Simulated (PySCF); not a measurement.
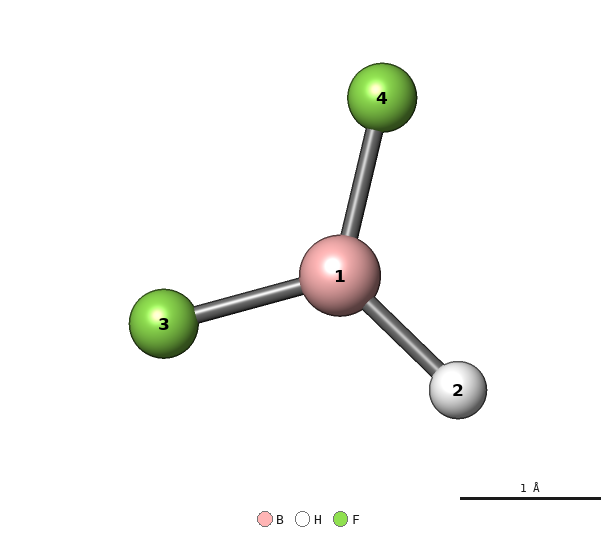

Orthographic view with a scale bar. Computed geometry: PBE0-D4/def2-TZVP optimisation. No frequency run is at hand to confirm it as a minimum.

Give an XYZ file in the frame of the picture: x to the right, y up, z towards the viewer, origin at the mean of the atomic positions.

```xyz
4
BF2H
B    0.03  -0.03   0.01
H    0.87  -0.85   0.18
F   -1.23  -0.37  -0.11
F    0.33   1.25  -0.08
```

Run time: the PBE0-D4/def2-TZVP relaxation behind this (4 atoms in its input) took 44 s (wall time) on 4 threads of AMD EPYC. The host was shared with other jobs.
